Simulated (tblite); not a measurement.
**Geometry relaxation of C₄H₉BrFSi (part 2 of 4)**

Continued. System: C₄H₉BrFSi, multiplicity 2. Method: GFN2-xTB geometry optimisation, gas phase (tblite 0.8.0). It belongs to a series of runs on one base structure; here: H removed from sp3 C.

Geometry of the input (Å):
```
C  -1.1406  1.5391  0.1714
Si -0.3465  -0.0637  -0.3117
C  -1.4083  -1.4454  0.3676
Br -3.2546  -0.8836  0.4458
C  1.2828  -0.1930  0.6060
C  2.4738  -0.1956  -0.3204
F  2.9501  1.0776  -0.5684
H  -1.8853  1.3666  0.9868
H  -0.3502  2.2363  0.4995
H  -1.7295  1.9125  -0.6971
H  -0.1878  -0.1583  -1.7562
H  -1.2716  -2.3885  -0.2105
H  -1.0764  -1.6584  1.4136
H  1.3107  -1.0740  1.2486
H  1.3656  0.7578  1.2187
H  3.2603  -0.8204  0.1624
```

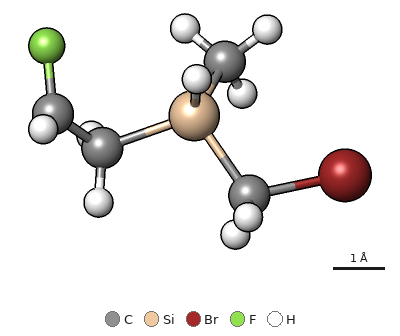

Figure 1. The geometry at step 45 of the log (ball-and-stick view, seen at a tilt).

## Trajectory as extended XYZ, continued
```
16
Properties=species:S:1:pos:R:3:forces:R:3 step=22 energy=-642.25357
C    -1.1484    1.6557    0.1532    0.0300   0.0070  -0.0040
Si   -0.3041   -0.0036   -0.2174   -0.1690  -0.1970   0.0210
C    -1.3927   -1.4773    0.3872   -0.1610  -0.0570   0.0110
Br   -3.3412   -1.1592    0.2224    0.3210   0.0710  -0.0190
C     1.3773   -0.1621    0.7802   -0.0880  -0.0130  -0.0260
C     2.5772   -0.0895   -0.0321    0.0410   0.0250   0.0940
F     2.8028    1.0191   -0.7746   -0.0290   0.0050  -0.0070
H    -1.7922    1.6089    1.0298    0.0230  -0.0770  -0.0260
H    -0.4196    2.4398    0.3277    0.0710   0.0600  -0.0210
H    -1.7669    1.9702   -0.6826   -0.0310  -0.0280   0.0000
H    -0.0956   -0.2965   -1.6443    0.0530   0.1460   0.0370
H    -1.2102   -2.3484   -0.2393   -0.0050  -0.0420   0.1010
H    -1.2470   -1.7606    1.4297    0.0130   0.0810  -0.1010
H     1.4156   -1.1075    1.3135   -0.0750  -0.0130   0.0960
H     1.3548    0.6504    1.5108    0.0080   0.0160   0.0050
H     3.1828   -0.9305   -0.3079   -0.0010   0.0170  -0.1620
16
Properties=species:S:1:pos:R:3:forces:R:3 step=26 energy=-642.27749
C    -1.1382    1.6579    0.1529   -0.0200   0.0290   0.0000
Si   -0.3007   -0.0107   -0.1953   -0.0600   0.0150   0.0350
C    -1.3920   -1.4788    0.3924    0.0070  -0.1340  -0.0150
Br   -3.3103   -1.1567    0.1761    0.0320   0.1070  -0.0240
C     1.3759   -0.1656    0.7976    0.0520  -0.0230   0.0950
C     2.5823   -0.0796   -0.0128   -0.0460  -0.0330   0.0000
F     2.7559    1.0217   -0.7839   -0.0220  -0.0010   0.0390
H    -1.7804    1.6402    1.0315    0.0550  -0.1130   0.0250
H    -0.4085    2.4500    0.3019   -0.0040  -0.0200  -0.0770
H    -1.7735    1.9384   -0.6836    0.0360   0.0270  -0.0080
H    -0.0669   -0.2773   -1.6195    0.0280   0.0910  -0.0340
H    -1.1892   -2.3507   -0.2215    0.0190  -0.1240  -0.0300
H    -1.2617   -1.7733    1.4297    0.0170   0.1210   0.0740
H     1.4096   -1.1124    1.3320   -0.0140   0.0040   0.0460
H     1.3653    0.6399    1.5378   -0.0390   0.0040  -0.0440
H     3.1248   -0.9341   -0.3791   -0.0430   0.0490  -0.0810
16
Properties=species:S:1:pos:R:3:forces:R:3 step=29 energy=-642.29720
C    -1.1310    1.6550    0.1539    0.0180  -0.1000  -0.0290
Si   -0.3008   -0.0181   -0.1739    0.1820  -0.0270  -0.0880
C    -1.3809   -1.5015    0.3968    0.1570   0.0620  -0.0240
Br   -3.2699   -1.1155    0.1273   -0.1170   0.0070  -0.0220
C     1.3793   -0.1745    0.8238   -0.1610   0.0000  -0.0480
C     2.5683   -0.0791   -0.0057    0.0210  -0.0800  -0.1260
F     2.7019    1.0324   -0.7742   -0.0110   0.0220   0.0790
H    -1.7619    1.6453    1.0385    0.0350  -0.0190   0.0570
H    -0.3934    2.4447    0.2674   -0.0500   0.0030  -0.0330
H    -1.7716    1.9021   -0.6874   -0.0190   0.0990  -0.0030
H    -0.0331   -0.2284   -1.6063   -0.0330   0.0180   0.0520
H    -1.1664   -2.3810   -0.2030   -0.0290  -0.0880   0.0180
H    -1.2667   -1.7627    1.4459   -0.0370   0.0440   0.0140
H     1.3939   -1.1180    1.3599    0.1070  -0.0340   0.0700
H     1.3703    0.6385    1.5467   -0.0300   0.0820   0.0990
H     3.0544   -0.9303   -0.4536   -0.0320   0.0120  -0.0160
16
Properties=species:S:1:pos:R:3:forces:R:3 step=32 energy=-642.30556
C    -1.1283    1.6447    0.1515    0.0020   0.0010  -0.0190
Si   -0.2873   -0.0231   -0.1783   -0.0240  -0.0140  -0.0010
C    -1.3644   -1.5075    0.3951   -0.0770   0.0360  -0.0330
Br   -3.2634   -1.0965    0.1138    0.0680  -0.0540  -0.0060
C     1.3718   -0.1778    0.8299    0.0770   0.0010   0.0490
C     2.5603   -0.0857   -0.0094   -0.0860   0.0210   0.0010
F     2.6871    1.0380   -0.7603    0.0150   0.0410   0.0430
H    -1.7505    1.6381    1.0442    0.0530  -0.0320  -0.0040
H    -0.3951    2.4399    0.2551   -0.0090  -0.0040   0.0060
H    -1.7718    1.9023   -0.6860   -0.0330   0.0150   0.0300
H    -0.0262   -0.2062   -1.6072    0.0040  -0.0360  -0.0780
H    -1.1678   -2.4040   -0.1910   -0.0220   0.0360   0.0710
H    -1.2688   -1.7507    1.4522   -0.0160   0.0400  -0.0600
H     1.3949   -1.1184    1.3758    0.0770   0.0340   0.0190
H     1.3656    0.6441    1.5500   -0.0010  -0.0330  -0.0040
H     3.0363   -0.9282   -0.4793   -0.0260  -0.0520  -0.0130
16
Properties=species:S:1:pos:R:3:forces:R:3 step=35 energy=-642.31130
C    -1.1261    1.6417    0.1464    0.0120   0.0390   0.0020
Si   -0.2807   -0.0268   -0.1773   -0.0360   0.0380  -0.0350
C    -1.3664   -1.5034    0.3886   -0.0260  -0.0090   0.0210
Br   -3.2572   -1.1032    0.0985   -0.0420  -0.0130  -0.0440
C     1.3751   -0.1791    0.8440    0.0100  -0.0120  -0.0190
C     2.5457   -0.0879   -0.0172    0.0770  -0.0390  -0.0130
F     2.6788    1.0480   -0.7484    0.0170   0.0040   0.0260
H    -1.7329    1.6323    1.0503    0.0290  -0.0210  -0.0330
H    -0.3973    2.4421    0.2426    0.0260  -0.0180   0.0140
H    -1.7791    1.9071   -0.6826   -0.0240  -0.0580   0.0610
H    -0.0209   -0.2077   -1.6090    0.0160  -0.0340  -0.0350
H    -1.1643   -2.4081   -0.1801   -0.0020   0.0100   0.0150
H    -1.2781   -1.7355    1.4469    0.0060   0.0230   0.0190
H     1.4195   -1.1183    1.3900   -0.0040   0.0120   0.0140
H     1.3654    0.6426    1.5635    0.0360  -0.0190  -0.0290
H     3.0109   -0.9349   -0.5002   -0.0940   0.0970   0.0350
16
Properties=species:S:1:pos:R:3:forces:R:3 step=38 energy=-642.31478
C    -1.1187    1.6422    0.1443    0.0160  -0.0170   0.0170
Si   -0.2743   -0.0258   -0.1697    0.0120  -0.0330  -0.0260
C    -1.3654   -1.5007    0.3894    0.0060  -0.0060   0.0160
Br   -3.2498   -1.1048    0.0605   -0.0380  -0.0210  -0.0330
C     1.3792   -0.1829    0.8590   -0.0220   0.0070  -0.0240
C     2.5363   -0.0866   -0.0192    0.0250   0.0270   0.0240
F     2.6534    1.0594   -0.7384    0.0410  -0.0090   0.0200
H    -1.7130    1.6399    1.0542    0.0040  -0.0170   0.0380
H    -0.3894    2.4424    0.2233    0.0140   0.0230  -0.0150
H    -1.7886    1.8856   -0.6759   -0.0170   0.0030   0.0120
H    -0.0026   -0.2056   -1.6018    0.0030  -0.0340   0.0050
H    -1.1489   -2.4092   -0.1666   -0.0110  -0.0050  -0.0170
H    -1.2902   -1.7271    1.4495   -0.0210   0.0410   0.0400
H     1.4352   -1.1201    1.4065   -0.0380  -0.0140  -0.0120
H     1.3771    0.6361    1.5793    0.0200   0.0250  -0.0150
H     2.9520   -0.9339   -0.5384    0.0050   0.0290  -0.0310
16
Properties=species:S:1:pos:R:3:forces:R:3 step=42 energy=-642.31910
C    -1.1108    1.6383    0.1443   -0.0200  -0.0190   0.0090
Si   -0.2715   -0.0333   -0.1863    0.0010   0.0170   0.0500
C    -1.3719   -1.4989    0.3899   -0.0190   0.0270  -0.0170
Br   -3.2606   -1.1199    0.0367    0.0210   0.0060  -0.0080
C     1.3791   -0.1835    0.8583    0.0130   0.0180  -0.0070
C     2.5431   -0.0843   -0.0113   -0.0210   0.0200  -0.0070
F     2.6706    1.0683   -0.7165    0.0290   0.0740   0.0240
H    -1.6900    1.6217    1.0651    0.0410   0.0020   0.0340
H    -0.3875    2.4469    0.2150   -0.0050  -0.0480  -0.0080
H    -1.8040    1.8884   -0.6553    0.0200  -0.0300  -0.0030
H     0.0022   -0.2226   -1.6177   -0.0020  -0.0240   0.0350
H    -1.1593   -2.4175   -0.1524    0.0320   0.0100   0.0490
H    -1.3025   -1.6968    1.4577   -0.0350   0.0060  -0.0310
H     1.4368   -1.1170    1.4149   -0.0570   0.0100  -0.0640
H     1.3821    0.6398    1.5745   -0.0410   0.0130  -0.0310
H     2.9366   -0.9206   -0.5609    0.0420  -0.0830  -0.0250
16
Properties=species:S:1:pos:R:3:forces:R:3 step=45 energy=-642.32551
C    -1.1042    1.6226    0.1494   -0.0250   0.0190   0.0030
Si   -0.2684   -0.0454   -0.2048   -0.0730   0.0710  -0.0400
C    -1.3858   -1.4901    0.3875    0.0300  -0.0050   0.0090
Br   -3.2705   -1.1297    0.0124   -0.0110   0.0430  -0.0270
C     1.3772   -0.1787    0.8437   -0.0310   0.0230  -0.0410
C     2.5490   -0.0792   -0.0122    0.0750  -0.1080  -0.0910
F     2.7153    1.0970   -0.6707    0.0210  -0.0170   0.0320
H    -1.6536    1.5859    1.0892    0.0330   0.0440  -0.0090
H    -0.3830    2.4348    0.2102   -0.0080  -0.0670   0.0040
H    -1.8198    1.8849   -0.6273    0.0250  -0.0680   0.0260
H     0.0022   -0.2498   -1.6349   -0.0050  -0.0080   0.0460
H    -1.1715   -2.4279   -0.1199    0.0550   0.0130   0.0490
H    -1.3226   -1.6478    1.4618   -0.0420  -0.0350  -0.0020
H     1.4131   -1.1095    1.4045    0.0290   0.0050  -0.0310
H     1.3775    0.6550    1.5450   -0.0630   0.0120   0.0470
H     2.9373   -0.9132   -0.5780   -0.0090   0.0790   0.0250
16
Properties=species:S:1:pos:R:3:forces:R:3 step=48 energy=-642.33012
C    -1.0989    1.6148    0.1546   -0.0140   0.0050   0.0160
Si   -0.2694   -0.0458   -0.2064    0.0000  -0.0420   0.0010
C    -1.3900   -1.4826    0.3894   -0.0110  -0.0220   0.0310
Br   -3.2715   -1.1313   -0.0273    0.0500   0.0120  -0.0240
C     1.3756   -0.1741    0.8381    0.0100  -0.0020   0.0030
C     2.5495   -0.0785   -0.0184   -0.0480  -0.0010  -0.0010
F     2.7291    1.1162   -0.6405    0.0550  -0.0660   0.0040
H    -1.6225    1.5828    1.1071   -0.0170   0.0490   0.0310
H    -0.3741    2.4218    0.1953    0.0000   0.0260  -0.0230
H    -1.8305    1.8582   -0.6094   -0.0290   0.0240  -0.0060
H     0.0126   -0.2670   -1.6270   -0.0120   0.0010  -0.0460
H    -1.1569   -2.4284   -0.0923    0.0160  -0.0090   0.0030
H    -1.3482   -1.6247    1.4662   -0.0440  -0.0100   0.0280
H     1.4050   -1.1065    1.3964    0.0460   0.0040  -0.0140
H     1.3757    0.6595    1.5414   -0.0360  -0.0300   0.0140
H     2.9069   -0.9054   -0.6110    0.0350   0.0630  -0.0180
16
Properties=species:S:1:pos:R:3:forces:R:3 step=51 energy=-642.33359
C    -1.0941    1.6088    0.1603   -0.0090   0.0090   0.0000
Si   -0.2712   -0.0539   -0.2139    0.0420  -0.0250   0.0590
C    -1.3985   -1.4793    0.3953   -0.0060  -0.0290   0.0310
Br   -3.2684   -1.1420   -0.0844    0.0590  -0.0070  -0.0300
C     1.3742   -0.1703    0.8358    0.0110  -0.0580   0.0020
C     2.5489   -0.0795   -0.0203   -0.0110   0.0210  -0.0760
F     2.7598    1.1282   -0.6033    0.0490   0.0520  -0.0070
H    -1.5802    1.5841    1.1349   -0.0080   0.0440  -0.0390
H    -0.3689    2.4179    0.1688   -0.0280   0.0020  -0.0340
H    -1.8528    1.8418   -0.5820   -0.0070   0.0300   0.0430
H     0.0224   -0.2930   -1.6312   -0.0440   0.0230  -0.0110
H    -1.1431   -2.4355   -0.0557   -0.0260   0.0060   0.0270
H    -1.3915   -1.5917    1.4774   -0.0160  -0.0090  -0.0150
H     1.4123   -1.1025    1.3922   -0.0060  -0.0480   0.0050
H     1.3649    0.6587    1.5461    0.0220  -0.0450  -0.0620
H     2.8785   -0.8829   -0.6640   -0.0220   0.0340   0.1070
16
Properties=species:S:1:pos:R:3:forces:R:3 step=54 energy=-642.33752
C    -1.0949    1.6037    0.1638    0.0170   0.0080  -0.0230
Si   -0.2712   -0.0617   -0.2155   -0.0630   0.0420  -0.0290
C    -1.4028   -1.4801    0.4015    0.0320   0.0090  -0.0030
Br   -3.2599   -1.1412   -0.1027   -0.0250  -0.0020  -0.0530
C     1.3726   -0.1744    0.8262    0.0060  -0.0120  -0.0240
C     2.5455   -0.0728   -0.0288    0.0580  -0.0270   0.0130
F     2.7927    1.1386   -0.5855   -0.0140   0.0600   0.0050
H    -1.5701    1.5875    1.1434   -0.0010   0.0140  -0.0150
H    -0.3700    2.4131    0.1602   -0.0090   0.0010  -0.0280
H    -1.8633    1.8422   -0.5665   -0.0060  -0.0060   0.0140
H     0.0125   -0.3004   -1.6388   -0.0570   0.0300   0.0610
H    -1.1436   -2.4395   -0.0366   -0.0130  -0.0420   0.0100
H    -1.4096   -1.5805    1.4829    0.0030  -0.0120   0.0440
H     1.4110   -1.1062    1.3833    0.0270  -0.0420  -0.0080
H     1.3575    0.6550    1.5317    0.0290   0.0070   0.0240
H     2.8860   -0.8743   -0.6625    0.0150  -0.0280   0.0120
16
Properties=species:S:1:pos:R:3:forces:R:3 step=58 energy=-642.34284
C    -1.0936    1.6112    0.1658   -0.0270   0.0190   0.0070
Si   -0.2796   -0.0605   -0.1952    0.0600  -0.0200   0.0810
C    -1.4038   -1.4840    0.4183   -0.0500  -0.0180  -0.0090
Br   -3.2396   -1.1542   -0.1816    0.0200  -0.0400  -0.0010
C     1.3803   -0.1848    0.8267    0.0350   0.0240   0.0150
C     2.5480   -0.0656   -0.0375   -0.0150  -0.0190  -0.0020
F     2.8094    1.1572   -0.5688   -0.0690  -0.0570   0.0640
H    -1.5448    1.6336    1.1559    0.0320  -0.0230   0.0300
H    -0.3708    2.4192    0.1128    0.0130   0.0240  -0.0260
H    -1.8860    1.8248   -0.5444   -0.0200   0.0100  -0.0550
H    -0.0025   -0.3071   -1.6141   -0.0490   0.0240  -0.0280
H    -1.1210   -2.4450   -0.0042   -0.0260  -0.0110   0.0300
H    -1.4580   -1.5805    1.5008    0.0030   0.0330  -0.0400
H     1.4365   -1.1270    1.3710   -0.0180   0.0390  -0.0720
H     1.3613    0.6324    1.5483    0.0660  -0.0220  -0.0110
H     2.8565   -0.8608   -0.6976    0.0450   0.0360   0.0190
16
Properties=species:S:1:pos:R:3:forces:R:3 step=61 energy=-642.34891
C    -1.0952    1.6165    0.1676   -0.0100   0.0140   0.0010
Si   -0.2871   -0.0637   -0.1813    0.0370  -0.0130   0.0160
C    -1.4173   -1.4877    0.4304   -0.0030  -0.0150  -0.0070
Br   -3.2254   -1.1820   -0.2571    0.0020  -0.0220   0.0330
C     1.3907   -0.1880    0.8151   -0.0220  -0.0270   0.0290
C     2.5619   -0.0632   -0.0392   -0.0540   0.0580  -0.0410
F     2.8373    1.1750   -0.5234   -0.0180  -0.0410   0.0030
H    -1.5035    1.6538    1.1771    0.0290   0.0220  -0.0260
H    -0.3758    2.4252    0.0659   -0.0080  -0.0230   0.0140
H    -1.9139    1.8200   -0.5187    0.0170  -0.0480   0.0120
H    -0.0406   -0.3168   -1.6039   -0.0130   0.0210  -0.0490
H    -1.1236   -2.4621    0.0445    0.0220   0.0470   0.0380
H    -1.5064   -1.5556    1.5134   -0.0360   0.0370  -0.0620
H     1.4485   -1.1392    1.3378   -0.0430  -0.0380   0.0280
H     1.3768    0.6173    1.5491    0.0540  -0.0150   0.0060
H     2.8660   -0.8409   -0.7212    0.0460   0.0420   0.0070
16
Properties=species:S:1:pos:R:3:forces:R:3 step=64 energy=-642.35254
C    -1.0924    1.6125    0.1696    0.0380  -0.0380   0.0040
Si   -0.2853   -0.0720   -0.1757   -0.0680   0.0380  -0.0850
C    -1.4267   -1.4863    0.4366    0.0210   0.0400  -0.0070
Br   -3.2076   -1.1971   -0.3182   -0.0200  -0.0390   0.0150
C     1.3913   -0.1955    0.8105    0.0110  -0.0240   0.0180
C     2.5544   -0.0560   -0.0513    0.0110  -0.0760  -0.0070
F     2.8586    1.1923   -0.4773   -0.0060   0.0570  -0.0530
H    -1.4593    1.6674    1.1934   -0.0010   0.0190  -0.0150
H    -0.3760    2.4184    0.0313   -0.0300  -0.0100  -0.0130
H    -1.9368    1.7986   -0.4905    0.0500  -0.0330   0.0290
H    -0.0614   -0.3191   -1.6073    0.0010   0.0180   0.0290
H    -1.1171   -2.4714    0.0990    0.0230  -0.0020  -0.0320
H    -1.5536   -1.5213    1.5148   -0.0390   0.0490   0.0320
H     1.4516   -1.1504    1.3247   -0.0240  -0.0550   0.0380
H     1.3922    0.6053    1.5474    0.0030   0.0030   0.0520
H     2.8606   -0.8164   -0.7510    0.0310   0.0520  -0.0050
16
Properties=species:S:1:pos:R:3:forces:R:3 step=67 energy=-642.35646
C    -1.0855    1.6137    0.1717    0.0200  -0.0040   0.0240
Si   -0.2892   -0.0720   -0.1677    0.0500  -0.0240   0.0340
C    -1.4373   -1.4805    0.4436   -0.0220   0.0170   0.0110
Br   -3.1945   -1.2347   -0.3873    0.0270  -0.0420   0.0170
C     1.3975   -0.2074    0.8158    0.0270  -0.0180  -0.0250
C     2.5500   -0.0516   -0.0604    0.0220  -0.0250  -0.0130
F     2.8659    1.2089   -0.4468   -0.0420   0.0120  -0.0100
H    -1.4127    1.6996    1.2055   -0.0160  -0.0060   0.0200
H    -0.3810    2.4196   -0.0137   -0.0210   0.0050  -0.0440
H    -1.9555    1.7695   -0.4606    0.0220   0.0220   0.0050
H    -0.0830   -0.3246   -1.5994    0.0330   0.0160   0.0030
H    -1.1003   -2.4706    0.1467   -0.0090   0.0180  -0.0210
H    -1.6139   -1.4863    1.5159   -0.0010   0.0460   0.0100
H     1.4608   -1.1731    1.3155   -0.0240   0.0230  -0.0190
H     1.4185    0.5829    1.5676   -0.0580  -0.0620  -0.0220
H     2.8526   -0.7844   -0.7904   -0.0090   0.0220   0.0300
```

Run time: the GFN2-xTB geometry optimisation behind this (16 atoms in its input) took 1 s of wall time on one thread of Arm Neoverse V2, with a peak memory of 0.18 GiB. The host was shared, so the time is rough.
